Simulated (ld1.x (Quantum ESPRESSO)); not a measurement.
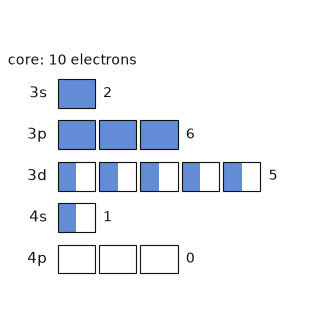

The valence shells of the reference configuration: a box for each of the 2l + 1 orbitals, shaded by the share of the shell that is filled, with the electron count at the right.

# Pseudopotential generation for Cr (part 1 of 2)

System: chromium (Cr, Z = 24), core [Ne], reference valence 3s2 3p6 3d5 4s1 4p0, valence charge 14.
Method: PAW potential, revPBE, scalar-relativistic, made with ld1.x (Quantum ESPRESSO) 7.5.

## Input
```
 &input
   title='Cr', zed=24., rel=1, dft='REVPBE', iswitch=3,
   config='[Ar] 3d5 4s1 4p0',
   nld=3, rlderiv=2.25, eminld=-7.0, emaxld=5.0, deld=0.02
 /
 &inputp
   pseudotype=3, lpaw=.true., tm=.true., lloc=-1, rcloc=1.45,
   nlcc=.true.,
   which_augfun='GAUSS', rmatch_augfun=0.95,
   file_pseudopw='Cr.UPF', file_wfcaegen='ae.wfc', file_wfcncgen='nc.wfc', file_beta='beta', file_chi='chi', file_wfcusgen='us.wfc'
 /
6
3S  1  0   2.00   0.00  1.25  1.65  0.0
4S  2  0   1.00   0.00  1.25  1.65  0.0
3P  2  1   6.00   0.00  1.40  1.85  0.0
4P  3  1   0.00   0.00  1.40  1.85  0.0
3D  3  2   5.00   0.00  1.65  2.05  0.0
3D  3  2   0.00   2.15  1.65  2.05  0.0
 &test
   configts(1)='3s2 3p6 3d5 4s1 4p0'
 /
```

## Input of the test run
```
 &input
   title='Cr', zed=24., rel=1, dft='REVPBE', iswitch=2,
   config='[Ar] 3d5 4s1 4p0'
 /
 &test
   file_pseudo='Cr.UPF', nconf=8,
   configts(1)='3s2 3p6 3d5 4s1 4p0',
   configts(2)='3s2 3p6 3d5 4s0 4p0',
   configts(3)='3s2 3p6 3d4 4s0 4p0',
   configts(4)='3s2 3p6 3d3 4s0 4p0',
   configts(5)='3s2 3p6 3d5 4s0.5 4p0',
   configts(6)='3s2 3p6 3d4 4s1 4p0',
   configts(7)='3s2 3p6 3d2 4s0 4p0',
   configts(8)='3s2 3p6 3d5.5 4s0.5 4p0'
 /
```

Hardware: 1 CPU thread, shared host.

Command:
```bash
ld1.x < Cr.in > Cr.out
```

## Output
```
     Program LD1 v.7.5
     --------------------------- All-electron run ----------------------------

     Cr
     scalar relativistic calculation

     atomic number is 24.00
     dft =REVPBE   lsd =0 sic =0 latt =0  beta=0.20 tr2=1.0E-14
     Exchange-correlation= REVPBE
                           (   1   4   4   4   0   0   0)
     mesh =1183 r(mesh) =  99.18097 a.u. xmin = -7.00 dx = 0.01250
     1 Ry =  13.60569312 eV, c = 137.03599908

     n l     nl                  e(Ry)          e(Ha)          e(eV)
     1 0     1S 1( 2.00)      -432.2863      -216.1431     -5881.5541
     2 0     2S 1( 2.00)       -49.0420       -24.5210      -667.2510
     2 1     2P 1( 6.00)       -41.2055       -20.6028      -560.6295
     3 0     3S 1( 2.00)        -5.4411        -2.7206       -74.0305
     3 1     3P 1( 6.00)        -3.3393        -1.6697       -45.4340
     3 2     3D 1( 5.00)        -0.2094        -0.1047        -2.8497
     4 0     4S 1( 1.00)        -0.2891        -0.1445        -3.9332
     4 1     4P 1( 0.00)        -0.0710        -0.0355        -0.9654

     final scf error:  5.5E-15 reached in  40 iterations

     Etot =   -2101.324911 Ry,   -1050.662456 Ha,  -28589.981897 eV

     Ekin =    2122.600392 Ry,    1061.300196 Ha,   28879.449558 eV
     Encl =   -5014.208794 Ry,   -2507.104397 Ha,  -68221.786110 eV
     Eh   =     887.779941 Ry,     443.889971 Ha,   12078.861440 eV
     Exc  =     -97.496450 Ry,     -48.748225 Ha,   -1326.506785 eV

     normalization and overlap integrals

     s(1S/1S) =  1.000000  <r> =   0.0635  <r2> =    0.0054  r(max) =   0.0417
     s(2S/2S) =  1.000000  <r> =   0.2930  <r2> =    0.1014  r(max) =   0.2428
     s(2P/2P) =  1.000000  <r> =   0.2598  <r2> =    0.0831  r(max) =   0.1988
     s(3S/3S) =  1.000000  <r> =   0.9018  <r2> =    0.9395  r(max) =   0.7764
     s(3P/3P) =  1.000000  <r> =   0.9659  <r2> =    1.1029  r(max) =   0.7961
     s(3D/3D) =  1.000000  <r> =   1.5164  <r2> =    3.3359  r(max) =   0.8369
     s(4S/4S) =  1.000000  <r> =   3.4531  <r2> =   13.9610  r(max) =   2.7786
     s(4P/4P) =  1.000000  <r> =   5.4304  <r2> =   35.7169  r(max) =   3.9430

     ------------------------ End of All-electron run ------------------------

     --------------------- Generating PAW atomic setup --------------------

      Generating local potential from pseudized AE potential:
      Matching radius rcloc =   1.4500

      Local pseudo, rcloc= 1.451 Estimated cut-off energy=    11.85 Ry

      Computing core charge for nlcc:

       r > 0.45 : true rho core
       r < 0.45 : rho core = a sin(br)/r    a=  33.71  b=   5.92

      Integrated core pseudo-charge :   3.40
      Wfc-us  3S rcutus= 1.644  Estimated cut-off energy=    20.47 Ry
      Wfc-us  4S rcutus= 1.644  Estimated cut-off energy=    42.18 Ry
      Wfc-us  3P rcutus= 1.863  Estimated cut-off energy=    24.84 Ry
      Wfc-us  4P rcutus= 1.863  Estimated cut-off energy=    47.10 Ry
      Wfc-us  3D rcutus= 2.058  Estimated cut-off energy=    27.30 Ry
      Wfc-us  3D rcutus= 2.058  Estimated cut-off energy=    24.01 Ry

     Required augmentation: GAUSS   radius:    0.950000
     Message from routine us2paw:
     GAUSS augmentation functions are ususally harder than BESSEL; use BESSEL instead unless you have discontinuity in local potential

     Estimated PAW energy = -247.803616 Ryd

     The PAW screened D coefficients
     1.61757     2.23521     0.00000     0.00000     0.00000     0.00000
     2.23521     0.96979     0.00000     0.00000     0.00000     0.00000
     0.00000     0.00000    -2.39221     0.17699     0.00000     0.00000
     0.00000     0.00000     0.17699    -0.13081     0.00000     0.00000
     0.00000     0.00000     0.00000     0.00000    -0.61437     0.04793
     0.00000     0.00000     0.00000     0.00000     0.04793     0.44348

     The PAW descreened D coefficients (US)
     3.33554    -1.08287     0.00000     0.00000     0.00000     0.00000
    -1.08287    -1.37800     0.00000     0.00000     0.00000     0.00000
     0.00000     0.00000     8.95400    -1.42553     0.00000     0.00000
     0.00000     0.00000    -1.42553    -1.75750     0.00000     0.00000
     0.00000     0.00000     0.00000     0.00000     9.22690     6.37190
     0.00000     0.00000     0.00000     0.00000     6.37190     3.75484

     ------------------- End of pseudopotential generation -------------------

     --------------------------- All-electron run ----------------------------

     Cr
     scalar relativistic calculation

     atomic number is 24.00
     dft = SLA  PW   REVX PBC   lsd =0 sic =0 latt =0  beta=0.20 tr2=1.0E-14
     Exchange-correlation=  SLA  PW   REVX PBC
                           (   1   4   4   4   0   0   0)
     mesh =1183 r(mesh) =  99.18097 a.u. xmin = -7.00 dx = 0.01250
     1 Ry =  13.60569312 eV, c = 137.03599908

     n l     nl                  e(Ry)          e(Ha)          e(eV)
     1 0     1S 1( 2.00)      -432.2863      -216.1431     -5881.5541
     2 0     2S 1( 2.00)       -49.0420       -24.5210      -667.2510
     2 1     2P 1( 6.00)       -41.2055       -20.6028      -560.6295
     3 0     3S 1( 2.00)        -5.4411        -2.7206       -74.0305
     3 1     3P 1( 6.00)        -3.3393        -1.6697       -45.4340
     3 2     3D 1( 5.00)        -0.2094        -0.1047        -2.8497
     4 0     4S 1( 1.00)        -0.2891        -0.1445        -3.9332
     4 1     4P 1( 0.00)        -0.0710        -0.0355        -0.9654

     final scf error:  5.5E-15 reached in  40 iterations

     Etot =   -2101.324911 Ry,   -1050.662456 Ha,  -28589.981897 eV

     Ekin =    2122.600392 Ry,    1061.300196 Ha,   28879.449558 eV
     Encl =   -5014.208794 Ry,   -2507.104397 Ha,  -68221.786110 eV
     Eh   =     887.779941 Ry,     443.889971 Ha,   12078.861440 eV
     Exc  =     -97.496450 Ry,     -48.748225 Ha,   -1326.506785 eV

     normalization and overlap integrals

     s(1S/1S) =  1.000000  <r> =   0.0635  <r2> =    0.0054  r(max) =   0.0417
     s(2S/2S) =  1.000000  <r> =   0.2930  <r2> =    0.1014  r(max) =   0.2428
     s(2P/2P) =  1.000000  <r> =   0.2598  <r2> =    0.0831  r(max) =   0.1988
     s(3S/3S) =  1.000000  <r> =   0.9018  <r2> =    0.9395  r(max) =   0.7764
     s(3P/3P) =  1.000000  <r> =   0.9659  <r2> =    1.1029  r(max) =   0.7961
     s(3D/3D) =  1.000000  <r> =   1.5164  <r2> =    3.3359  r(max) =   0.8369
     s(4S/4S) =  1.000000  <r> =   3.4531  <r2> =   13.9610  r(max) =   2.7786
     s(4P/4P) =  1.000000  <r> =   5.4304  <r2> =   35.7169  r(max) =   3.9430

     ------------------------ End of All-electron run ------------------------

     Computing logarithmic derivative in   2.26079
     Computing logarithmic derivative in   2.26079
     Computing the partial wave expansion
     R is outside the sphere for l=    0 j= 0.00
     R is outside the sphere for l=    0 j= 0.00
     R is outside the sphere for l=    1 j= 0.00
     R is outside the sphere for l=    1 j= 0.00
     R is outside the sphere for l=    2 j= 0.00
     R is outside the sphere for l=    2 j= 0.00

     ---------------------- Testing the pseudopotential ----------------------

     Cr
     scalar relativistic calculation

     atomic number is 24.00   valence charge is 14.00
     dft = SLA  PW   REVX PBC   lsd =0 sic =0 latt =0  beta=0.20 tr2=1.0E-14
     mesh =1183 r(mesh) =  99.18097 xmin = -7.00 dx = 0.01250

     n l     nl             e AE (Ry)        e PS (Ry)    De AE-PS (Ry)
     1 0     3S   1( 2.00)       -5.44114       -5.44115        0.00001
     2 1     3P   1( 6.00)       -3.33934       -3.33935        0.00001
     3 2     3D   1( 5.00)       -0.20945       -0.20946        0.00001
     2 0     4S   1( 1.00)       -0.28908       -0.28909        0.00001
     3 1     4P   1( 0.00)       -0.07095       -0.07097        0.00002

     eps = 3.0E-15  iter = 13

     Etot =   -2101.324911 Ry,   -1050.662456 Ha,  -28589.981897 eV
     Etotps =  -247.803609 Ry,    -123.901805 Ha,   -3371.539863 eV

     Ekin =     199.194808 Ry,      99.597404 Ha,    2710.183430 eV
     Encl =    -496.735524 Ry,    -248.367762 Ha,   -6758.431097 eV
     Ehrt =     147.233575 Ry,      73.616787 Ha,    2003.214834 eV
     Ecxc =     -97.496468 Ry,     -48.748234 Ha,   -1326.507030 eV
     (Ecc =     -10.376401 Ry,      -5.188200 Ha,    -141.178127 eV)

     ---------------------- End of pseudopotential test ----------------------
```

## Output of the test run (extracts)
```
     ---------------------- Testing the pseudopotential ----------------------

     Cr
     scalar relativistic calculation

     atomic number is 24.00   valence charge is 14.00
     dft =SLA  PW   REVX PBC   lsd =0 sic =0 latt =0  beta=0.20 tr2=1.0E-14
     mesh =1183 r(mesh) =  99.18097 xmin = -7.00 dx = 0.01250

     n l     nl             e AE (Ry)        e PS (Ry)    De AE-PS (Ry)
     1 0     3S   1( 2.00)       -5.44114       -5.44115        0.00001
     2 1     3P   1( 6.00)       -3.33934       -3.33935        0.00001
     3 2     3D   1( 5.00)       -0.20945       -0.20946        0.00001
     2 0     4S   1( 1.00)       -0.28908       -0.28909        0.00001
     3 1     4P   1( 0.00)       -0.07095       -0.07097        0.00002

     eps = 3.0E-15  iter = 13

     Etot =   -2101.324911 Ry,   -1050.662456 Ha,  -28589.981897 eV
     Etotps =  -247.803609 Ry,    -123.901805 Ha,   -3371.539863 eV

     Ekin =     199.194808 Ry,      99.597404 Ha,    2710.183430 eV
     Encl =    -496.735524 Ry,    -248.367762 Ha,   -6758.431097 eV
     Ehrt =     147.233575 Ry,      73.616787 Ha,    2003.214834 eV
     Ecxc =     -97.496468 Ry,     -48.748234 Ha,   -1326.507030 eV
     (Ecc =     -10.376401 Ry,      -5.188200 Ha,    -141.178127 eV)

     ---------------------- End of pseudopotential test ----------------------

     ---------------------- Testing the pseudopotential ----------------------

     Cr
     scalar relativistic calculation

     atomic number is 24.00   valence charge is 14.00
     dft =SLA  PW   REVX PBC   lsd =0 sic =0 latt =0  beta=0.20 tr2=1.0E-14
     mesh =1183 r(mesh) =  99.18097 xmin = -7.00 dx = 0.01250

     n l     nl             e AE (Ry)        e PS (Ry)    De AE-PS (Ry)
     1 0     3S   1( 2.00)       -5.95116       -5.94836       -0.00280
     2 1     3P   1( 6.00)       -3.85246       -3.85152       -0.00094
     3 2     3D   1( 5.00)       -0.71735       -0.71726       -0.00009
     2 0     4S   1( 0.00)       -0.72096       -0.72057       -0.00039
     3 1     4P   1( 0.00)       -0.43684       -0.43597       -0.00088

     eps = 2.1E-16  iter = 18

     Etot =   -2100.826107 Ry,   -1050.413053 Ha,  -28583.195316 eV
     Etotps =  -247.304901 Ry,    -123.652450 Ha,   -3364.754587 eV
     dEtot_ae =       0.498804 Ry
     dEtot_ps =       0.498709 Ry,   Delta E=       0.000096 Ry

     Ekin =     198.864976 Ry,      99.432488 Ha,    2705.695832 eV
     Encl =    -489.224288 Ry,    -244.612144 Ha,   -6656.235529 eV
     Ehrt =     140.330578 Ry,      70.165289 Ha,    1909.294776 eV
     Ecxc =     -97.276166 Ry,     -48.638083 Ha,   -1323.509665 eV
     (Ecc =     -10.376401 Ry,      -5.188200 Ha,    -141.178127 eV)

     ---------------------- End of pseudopotential test ----------------------

     ---------------------- Testing the pseudopotential ----------------------

     Cr
     scalar relativistic calculation

     atomic number is 24.00   valence charge is 14.00
     dft =SLA  PW   REVX PBC   lsd =0 sic =0 latt =0  beta=0.20 tr2=1.0E-14
     mesh =1183 r(mesh) =  99.18097 xmin = -7.00 dx = 0.01250

     n l     nl             e AE (Ry)        e PS (Ry)    De AE-PS (Ry)
     1 0     3S   1( 2.00)       -6.99320       -6.99304       -0.00017
     2 1     3P   1( 6.00)       -4.88121       -4.88100       -0.00021
     3 2     3D   1( 4.00)       -1.67182       -1.67158       -0.00024
     2 0     4S   1( 0.00)       -1.36106       -1.36063       -0.00043
     3 1     4P   1( 0.00)       -0.98671       -1.01011        0.02340  !

     eps = 9.6E-15  iter = 18

     Etot =   -2099.654664 Ry,   -1049.827332 Ha,  -28567.257027 eV
     Etotps =  -246.133719 Ry,    -123.066860 Ha,   -3348.819851 eV
     dEtot_ae =       1.670247 Ry
     dEtot_ps =       1.669890 Ry,   Delta E=       0.000357 Ry

     Ekin =     197.664353 Ry,      98.832176 Ha,    2689.360527 eV
     Encl =    -474.860823 Ry,    -237.430412 Ha,   -6460.810640 eV
     Ehrt =     127.542203 Ry,      63.771101 Ha,    1735.300071 eV
     Ecxc =     -96.479451 Ry,     -48.239726 Ha,   -1312.669809 eV
     (Ecc =     -10.376401 Ry,      -5.188200 Ha,    -141.178127 eV)

     ---------------------- End of pseudopotential test ----------------------

     ---------------------- Testing the pseudopotential ----------------------

     Cr
     scalar relativistic calculation

     atomic number is 24.00   valence charge is 14.00
     dft =SLA  PW   REVX PBC   lsd =0 sic =0 latt =0  beta=0.20 tr2=1.0E-14
     mesh =1183 r(mesh) =  99.18097 xmin = -7.00 dx = 0.01250

     n l     nl             e AE (Ry)        e PS (Ry)    De AE-PS (Ry)
     1 0     3S   1( 2.00)       -8.28596       -8.28960        0.00364
     2 1     3P   1( 6.00)       -6.15273       -6.14827       -0.00446
     3 2     3D   1( 3.00)       -2.86837       -2.85592       -0.01245  !
     2 0     4S   1( 0.00)       -2.12624       -2.13124        0.00500  !
     3 1     4P   1( 0.00)       -1.66736       -2.16757        0.50021  !

     eps = 9.6E-15  iter = 24

     Etot =   -2097.402166 Ry,   -1048.701083 Ha,  -28536.610222 eV
     Etotps =  -243.884425 Ry,    -121.942212 Ha,   -3318.216642 eV
     dEtot_ae =       3.922746 Ry
     dEtot_ps =       3.919184 Ry,   Delta E=       0.003561 Ry

     Ekin =     194.906844 Ry,      97.453422 Ha,    2651.842711 eV
     Encl =    -456.288920 Ry,    -228.144460 Ha,   -6208.127026 eV
     Ehrt =     112.877242 Ry,      56.438621 Ha,    1535.773110 eV
     Ecxc =     -95.379590 Ry,     -47.689795 Ha,   -1297.705436 eV
     (Ecc =     -10.376401 Ry,      -5.188200 Ha,    -141.178127 eV)

     ---------------------- End of pseudopotential test ----------------------
```

(Continued in part 2.) Outcome of the run: generated, but the overlap operator is not positive, so unusable.

Timing: the calculation behind this took 2.5 s on one thread (processor not recorded).
